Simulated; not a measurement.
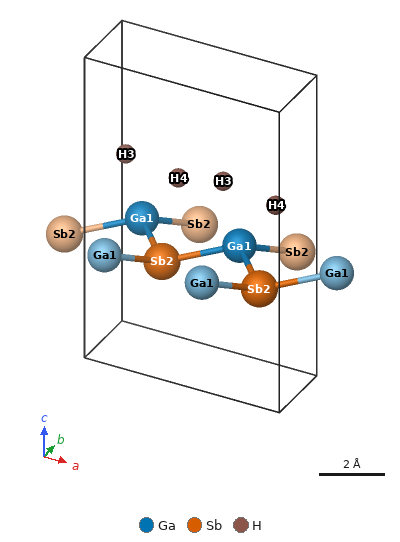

*The structure (ball-and-stick view of the 2 × 1 repeat of the cell, with the vacuum cut short, seen slightly off an axis; neighbours outside the cell are drawn fainter; atoms are numbered from 1 in the order of the input).*

**Single-point calculation, with input and output: GaSbH2**

GaSbH2 (slab, 4 atoms in the cell), computed with DFT PBE+D3(BJ), scalar-relativistic, plane waves, PAW, PAW set soft_1, no spin polarisation.

Figures and captions count atoms from 1; the log counts them from 0 in places.

### What the program printed
```
Warning: the atoms were moved onto the symmetric positions of the space group found under crystal.symmetry.tolerance 1.0e-5 (fractional; no operation is sought that the atoms, as they stand in a round, miss by more than twice it, and no atom is moved by as much as it), and the run uses the moved positions. Before a round's move an operation carried an atom to 6.69e-6 Å from where it should land, the largest such distance. Atom 2 (counting from 0) moved farthest, by 3.35e-6 Å; the longest move in fractions of the cell, of whichever atom, is 0.07 of the tolerance, in 1 round. To run the atoms as typed, lower crystal.symmetry.tolerance until the operations that they miss are no longer found, or set crystal.symmetry.detect: false (a key that needs symmetry detection or time reversal refuses this as the deck is read). The positions used, in the order of the run's atom list: position: [0.3333333333, 0.66666666665, 0.2515428371]; position: [0.6666666667, 0.3333333333499999, 0.2138449037]; position: [0.1928852643, 0.5964426321499999, 0.3611383502]; position: [-0.1928852643, 0.40355736784999996, 0.3611383502]; The lattice was moved too: crystal.lattice keeps the space group found at crystal.symmetry.tolerance 1.0e-5 only nearly: the operation that it misses by the most changes a squared length by the fraction 8.48e-12. The run uses the lattice that is a stretch of the typed one, with no rotation, onto the one that keeps every operation to a double's rounding (on a very oblique basis the stretch itself rounds by more); the deck's lattice vector that moved farthest moved by 9.22e-12 Å. To run the lattice as typed, set crystal.symmetry.detect: false, as for the atoms. crystal.lattice made exact, in Å and degrees: [[4.349165520692014, 4.6106902111795796e-12, 0.0], [-2.174582760392014, 3.7664878262046106, 0.0], [0.0, 0.0, 18.7051453226]]. Pasted over the deck's crystal.lattice, beside positions in fractional coordinates, it runs the same cell (given as lengths and angles, that cell in the form's own orientation, a rigid turn of the misfit's size from the one run here, for which a checkpoint.post_process_only pass over this run's state can be refused: where this run relaxes nothing, give such a pass this deck's own crystal.lattice, as typed; behind a relaxation, as crystal.lattice, the state's own cell, identity.cell in its checkpoint.json), and a matrix so pasted ends this notice, except on a very skew basis of the lattice, where the rounding of the pasted numbers themselves can read as a misfit: the cell is then moved again, and that move is told again. The lattice as run is in this notice's lattice.as_run_ang field (Run.prep()["deck_notices"] in Python, the deck_notice line of an events file, deck_notices of dft run --dry-run=json, or deck_notices in record.json in the deck's checkpoint.write directory).
Engine: dft, aarch64-unknown-linux-gnu
Pseudopotentials: kind: paw
Pseudopotential: Ga, paw, valence charge 13, recommended cutoff 420 eV (normal), [file]
Pseudopotential: Sb, paw, valence charge 15, recommended cutoff 420 eV (normal), [file]
Pseudopotential: H, paw, valence charge 1, recommended cutoff 420 eV (normal), [file]
Functional definition: PBE
  parameter kappa = 0.804
  parameter beta = 0.06672455060314922
  exchange = pbe_x(kappa = kappa, mu = beta*pi^2/3)
  correlation = pbe_c(beta = beta)
Crystal: 4 atoms, lattice volume = 306.410 Å³
Basis set: ecut = 420 eV, 6021 PW (Γ), exchange–correlation on 60×60×256 points (8 copies of the dense FFT grid, shifted against one another)
Bands: 19, of which v1, the nominal top of the filled ones, is band 15 counted from 1 (14 counted from 0)
Symmetry: 2 space group operations
Space group: Cm (ITA 8), of the structure as read, at distance tolerance 6.7e-5 Å
k-points: 13 of 36 (time reversal used)
Non-local potential: Ga, projectors of the file, l = 0: 2, l = 1: 2, l = 2: 3, l = 3: 1
Non-local potential: Sb, projectors of the file, l = 0: 2, l = 1: 2, l = 2: 2, l = 3: 1
Non-local potential: H, projectors of the file, l = 0: 2, l = 1: 1
PAW form: soft (Blöchl's): semilocal exchange-correlation on the pseudo side does not see the compensation charge
PAW one-centre angular grid: Ga, 590 points (default); XC on 64 Gauss nodes
PAW one-centre angular grid: Sb, 590 points (default); XC on 64 Gauss nodes
PAW one-centre angular grid: H, 110 points (default); XC on 64 Gauss nodes
Initial wavefunctions: pseudopotential atomic-orbital guess
Functional: x = pbe(κ = 0.804, μ = 0.2195149727645171), c = pbe(β = 0.06672455060314922)
iter 1 solved again at ethr=2.38e-3 eV; its pass at ethr=3.10e-3 eV (dr2=7.14e-1 eV) is discarded
SCF iter   1: F=—  HF=-10296.895238 eV  |F-HF|=—  |Δ(HF+E_count)|=         —  Δρ=1.46e-2  dr2=7.17e-1  ethr=2.38e-3  p=-0.000 e·Å  D=-4.29e-6 V/Å  ΔV_dip=0.00 eV  dr2_dipole=1.58e-2  V_vac-E_F(+/−)=5.80/5.80 eV  ⟨swp⟩=1.0  Hψ=1783  notcnv=0
efield: sawtooth ramp at fractional position 0.7675 (placed from the atoms, in the widest stretch of the axis that holds none; the zero of the levels goes with the place), width 0.0400; the density the first Hamiltonian is built on has a dipole p = -0.000 e·Å; the dipole correction subtracts the counter field D = -4.29e-6 V/Å, which shifts the + side's vacuum level by +0.00 eV against the − side's; the planar-averaged density in the ramp window peaks in size at 4.8e-6 e/Å³
preconditioner: auto → Resta (q_TF=auto, 1.852 Å⁻¹)  ε∞=1.6  [insulator: Δε(μ)=0.501 eV  Ē_g=12.288 eV  σ=0.050 eV  W_gap=1.00  n_scr=40 (ndim 8)  ℏωp=9.5 eV  f_vac=0.667  D(μ)=0.00/eV (n_scr^D=0)  ε∞_Penn≈1.6  vacuum switching on, ρ_ref=1.1e-2 e/Å³]
SCF iter   2: F=—  HF=-10296.786392 eV  |F-HF|=—  |Δ(HF+E_count)|=   1.09e-1  Δρ=7.89e-3  dr2=2.94e-1  ethr=2.38e-3  p=-0.077 e·Å  D=-4.55e-2 V/Å  ΔV_dip=0.85 eV  dr2_dipole=4.35e-2  V_vac-E_F(+/−)=5.87/5.02 eV  ⟨swp⟩=3.4  Hψ=427  notcnv=0
SCF iter   3: F=—  HF=-10296.872333 eV  |F-HF|=—  |Δ(HF+E_count)|=   8.59e-2  Δρ=7.39e-3  dr2=1.09e0  ethr=9.81e-4  p=0.067 e·Å  D=3.93e-2 V/Å  ΔV_dip=-0.74 eV  dr2_dipole=2.80e-1  V_vac-E_F(+/−)=4.81/5.54 eV  ⟨swp⟩=4.1  Hψ=650  notcnv=0  recentre
SCF iter   4: F=—  HF=-10296.756369 eV  |F-HF|=—  |Δ(HF+E_count)|=   1.16e-1  Δρ=2.07e-3  dr2=4.01e-2  ethr=9.81e-4  p=-0.047 e·Å  D=-2.79e-2 V/Å  ΔV_dip=0.52 eV  dr2_dipole=9.68e-3  V_vac-E_F(+/−)=5.40/4.87 eV  ⟨swp⟩=3.6  Hψ=483  notcnv=0
SCF iter   5: F=—  HF=-10296.752687 eV  |F-HF|=—  |Δ(HF+E_count)|=   3.68e-3  Δρ=6.24e-4  dr2=1.10e-3  ethr=1.34e-4  p=-0.026 e·Å  D=-1.56e-2 V/Å  ΔV_dip=0.29 eV  dr2_dipole=1.00e-4  V_vac-E_F(+/−)=5.22/4.93 eV  ⟨swp⟩=2.2  Hψ=370  notcnv=0
SCF iter   6: F=—  HF=-10296.752897 eV  |F-HF|=—  |Δ(HF+E_count)|=   2.10e-4  Δρ=1.53e-4  dr2=1.70e-4  ethr=3.68e-6  p=-0.023 e·Å  D=-1.33e-2 V/Å  ΔV_dip=0.25 eV  dr2_dipole=3.20e-5  V_vac-E_F(+/−)=5.20/4.95 eV  ⟨swp⟩=2.6  Hψ=358  notcnv=0
SCF iter   7: F=—  HF=-10296.752905 eV  |F-HF|=—  |Δ(HF+E_count)|=   8.22e-6  Δρ=5.31e-5  dr2=1.72e-5  ethr=5.67e-7  p=-0.024 e·Å  D=-1.40e-2 V/Å  ΔV_dip=0.26 eV  dr2_dipole=2.95e-6  V_vac-E_F(+/−)=5.21/4.95 eV  ⟨swp⟩=2.6  Hψ=380  notcnv=0
SCF iter   8: F=—  HF=-10296.752960 eV  |F-HF|=—  |Δ(HF+E_count)|=   5.44e-5  Δρ=1.30e-5  dr2=1.09e-6  ethr=5.75e-8  p=-0.024 e·Å  D=-1.42e-2 V/Å  ΔV_dip=0.27 eV  dr2_dipole=1.58e-7  V_vac-E_F(+/−)=5.21/4.94 eV  ⟨swp⟩=2.0  Hψ=291  notcnv=0
SCF iter   9: F=-10296.752961 eV  HF=-10296.752961 eV  |F-HF|=4.96e-8  |Δ(HF+E_count)|=   8.57e-7  Δρ=3.40e-6  dr2=3.23e-8  ethr=3.33e-10  p=-0.024 e·Å  D=-1.42e-2 V/Å  ΔV_dip=0.27 eV  dr2_dipole=6.77e-11  V_vac-E_F(+/−)=5.21/4.94 eV  ⟨swp⟩=9.8  Hψ=2068  notcnv=0
SCF 1 converged in 9 iterations: F = -10296.752961 eV  dr2 = 3.23e-8
  greatest PAW one-centre occupation: 0.995 electrons in one spin orbital (limit 2), on the Sb atom at site 1 (counted from 0), in its partial waves of l = 2
```

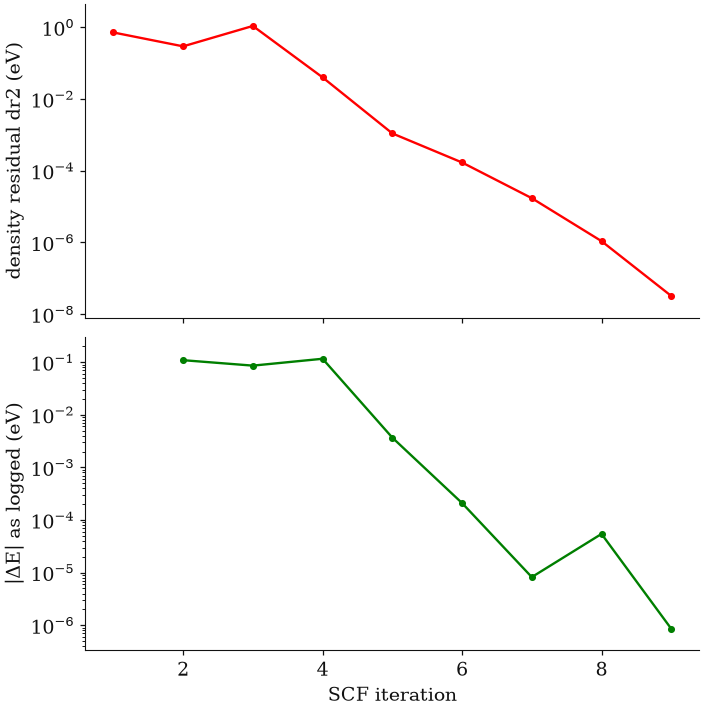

*Convergence of the self-consistent field: density residual dr2 and size of the energy change against the SCF iteration.*

The residual comes down, with one marked jump up, by a factor of about 4, at step 3.

```
WARN: The output density's exchange-correlation potential varies sharply where the density is thin. Do not read a vacuum level from v_tot or v_xc, or from such a field of the output density. On a cell that repeats whose density bears no net charge and no dipole along the vacuum's axis use v_es (v_loc + v_h of the components); under efield.dipole_correction with no amplitude use v_es + v_field, which holds any external_charges[].barrier, or the levels of the report's work_function block, which leave it out; under a non-zero efield.amplitude the vacuum is tilted and has no level; on a cell that repeats and bears such a dipole with no correction it is tilted too, and efield.dipole_correction with no amplitude gives each side of its ramp a level where efield: is served; in a cell that repeats whose density bears a net charge (total_charge, or a fill off its count) it is curved and has none; of a slab under crystal.periodic whose density bears no net charge use v_es, which has a level on each side, short of where the two are joined; of another it falls or rises all the way out and has none; of a slab beside external_charges read slab_vacuum_level instead, which it has where they leave it neutral. The grid or the basis barely resolves most such structure, and the values can differ between equally converged runs; as a rule a tighter scf.convergence.dr2_threshold does not remove it. Where the density itself ripples (under the LDA too) a higher basis.ecutwfc lessens it. The files hold the spikes' plane waves up to the density's cutoff. Files: v_tot_of_output_density and the like, and their columns of v_z.tsv (output.write_potential); v_xc_of_output_density and the like, and their columns of v_comp_z.tsv (output.write_potential_components). Measured: with its Gaussian average of σ = 0.25 Å subtracted twice, the exchange-correlation potential is over 0.1 eV at 128 of the grid points where the equally averaged density (valence and model cores) is under 1e-3 e/Å³, and 0.611 eV at the most among them, at an averaged density of 9.3e-4 e/Å³. The input density's (outcome.potential() and, of a run that writes arrays, v_tot and v_xc) is over 0.1 eV, so measured, at 124 points of its own thin density, 0.615 eV at the most. See output.write_potential in the manual, Limitations
SCF converged after 9 iterations
Free energy (F): -10296.752961 eV
Harris-Foulkes:  -10296.752961 eV  (|F-HF|=4.96e-8)
Internal energy: -10296.752961 eV  (E = F + TS)
E sigma→0 (E₀):  -10296.752961 eV
Fermi energy:    -2.585442 eV
Dipole field:    D = -0.014200 V/Å  (p = -0.024045 e·Å, saw-weighted, corrected)
Work function:   Φ+ = 5.2103 eV   Φ− = 4.9447 eV
Levels:          The Fermi level and band energies are counted from a zero that moves with the ramp; work functions are not
--- Per-component energies (eV) ---
  E_band       = -548.569536
  E_kinetic    = 294.095320
  E_local      = -14504.308071  (includes V_loc(G=0)·N_el)
  E_nonlocal   = 296.708215
  E_hartree    = 7145.904406
  E_xc         = -175.503271
  E_vxc        = -163.731997  (∫ρ·V_xc dr)
  E_paw        = -6534.735276  (= ΣΔE_a)
  E_vpaw       = -762.761474  (= ΣTr[D̂ρ^β])
  E_aug_tail   = -0.001397  (compensation charges beyond the density's cutoff)
  E_efield     = 0.000171  (sawtooth field / dipole correction)
  E_vefield    = -0.378082  (∫n·V_field dr)
  E_ewald      = 3181.507275
  E_disp       = -0.420333  (pairwise vdW)
  E_smearing   = -0.000000  (= −TS)
  E_closure    = 0.000000  (closes the sum)
  Σ components = -10296.752961   (vs F -10296.752961, Δ=0.00e0)
--- Forces (eV/Å), atoms counted from 1 ---
  atom   1  Ga     0.04777182     0.02758108     0.79263331
  atom   2  Sb    -0.51194665    -0.29557253    -0.18341271
  atom   3  H     -1.96872965    -1.13664659    -0.11855359
  atom   4  H      2.43293509     1.40465573    -0.49070530
  max |Σ_I F_I| component: 3.83e-5 eV/Å
--- Band table (eV; the first three rows and the last of 13) ---
  k-point 0: bands = ["-30.9171", "-30.9054", "-30.8617", "-30.8373", "-30.8371", "-17.3327", "-17.3004", "-17.2744", "-17.2640", "-17.2347", "-12.8367", "-7.4392", "-4.0411", "-2.8420", "-2.8059", "-2.2922", "-0.0666", "1.3492", "1.3496"]
  k-point 1: bands = ["-30.9172", "-30.9047", "-30.8613", "-30.8372", "-30.8370", "-17.3310", "-17.3016", "-17.2752", "-17.2609", "-17.2350", "-12.5930", "-7.3746", "-5.2452", "-3.4938", "-3.1472", "-1.5101", "0.0666", "1.5953", "1.8553"]
  k-point 2: bands = ["-30.9175", "-30.9032", "-30.8606", "-30.8374", "-30.8365", "-17.3300", "-17.3028", "-17.2761", "-17.2558", "-17.2342", "-11.9353", "-7.8747", "-6.4523", "-3.9330", "-3.0347", "-2.0392", "-0.3659", "1.5735", "2.7387"]
  k-point 12: bands = ["-30.9145", "-30.9066", "-30.8590", "-30.8385", "-30.8355", "-17.3129", "-17.3008", "-17.2927", "-17.2657", "-17.2248", "-11.3533", "-8.8782", "-5.9251", "-4.1815", "-4.1024", "-1.4887", "-0.9284", "0.9700", "3.7125"]
```

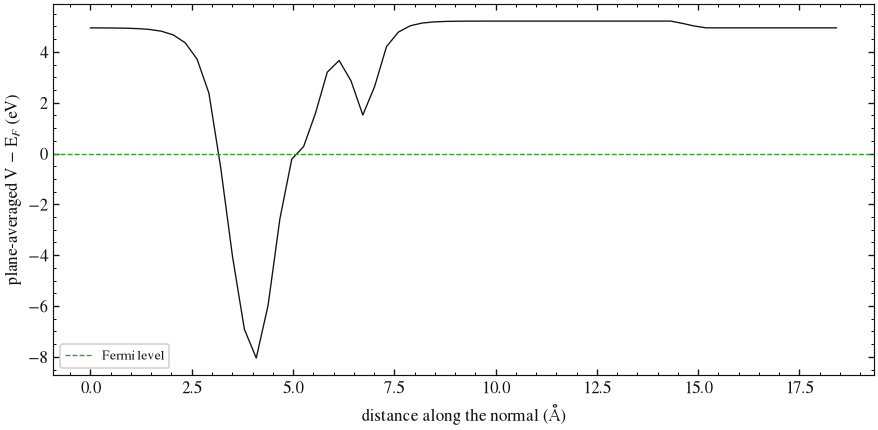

*Plane average of the electrostatic potential energy of an electron across the cell, from the Fermi level.*

The vacuum level lies 5.21 eV above the Fermi level on the upper side and 4.94 eV on the lower.

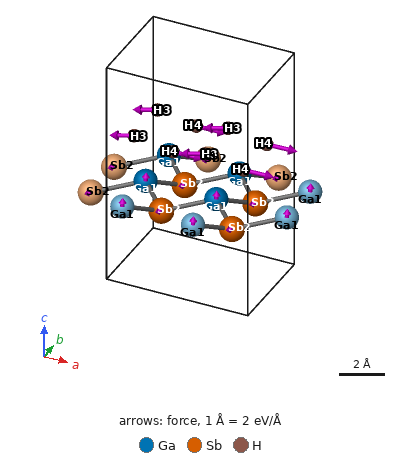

*Forces on the atoms as pink arrows (ball-and-stick view of the 2 × 2 repeat of the cell, with the vacuum cut short, seen slightly off an axis; neighbours outside the cell are drawn fainter; atoms are numbered from 1 in the order of the input).*

The largest act on H4 (2.85 eV/Å); H3 (2.28 eV/Å). The geometry is not a stationary point of this energy.

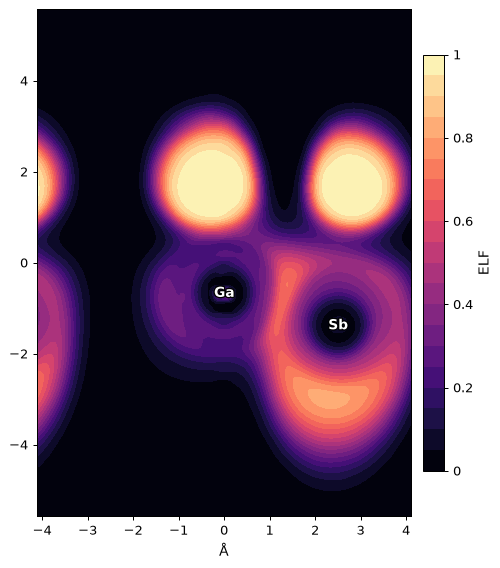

*ELF on the (110) plane of the calculation cell, a cut from vacuum to vacuum.*

The section cuts through Ga and Sb sites. Ga–Sb (2.61 Å): the ELF peaks at about 0.65 between the atoms. The fields are those of the smooth PAW valence density.

The run was set up as follows.

### Input
```yaml
crystal:
  lattice:
    - [4.3491655207, 0.0, 0.0]
    - [-2.1745827604, 3.7664878262, 0.0]
    - [0.0, 0.0, 18.7051453226]
  atoms:
    - { symbol: Ga, position: [0.3333333333, 0.6666666667, 0.2515428371] }
    - { symbol: Sb, position: [0.6666666667, 0.3333333333, 0.2138449037] }
    - { symbol: H, position: [0.1928852643, 0.5964434013, 0.3611383502] }
    - { symbol: H, position: [-0.1928852643, 0.4035565987, 0.3611383502] }
basis:
  ecutwfc: 420
kpoints:
  mp_grid: { grid: [6, 6, 1] }
hamiltonian:
  xc: pbe
  pseudopotentials: { kind: paw, paw: { folder: soft_1 } }
  dispersion: d3bj
scf:
  occupations: { method: gaussian, width: 0.05 }
output:
  forces: true
  eigenvalues: true
  write_density: true
  write_potential: true
  elf: true
  volumetric_format: npy
efield:
  axis: 3
  dipole_correction: true
  ramp_width: 0.04
```

Command:
```bash
dft run input.yaml --threads 1 --pin off --max-ram 3072MiB --backend cpu --events-out ev --progress --plain --runs-dir out
```

### Summary

```tsv
quantity	value
outcome	converged
electrons treated	30
free energy	−10296.7530 eV
work function, top face	5.21 eV
work function, bottom face	4.94 eV
Fermi energy	−2.585 eV
gap on the k-point mesh	0.44 eV
work function (upper face)	5.21 eV
largest force (length of the vector)	2.852 eV/Å
hardware	1 thread of Arm Neoverse V1, 24 GiB of memory available, shared host
wall time	11 s
peak memory	0.43 GiB
```

Warnings of the run: the structure was made exactly symmetric; the exchange-correlation potential is rough where the density is thin.
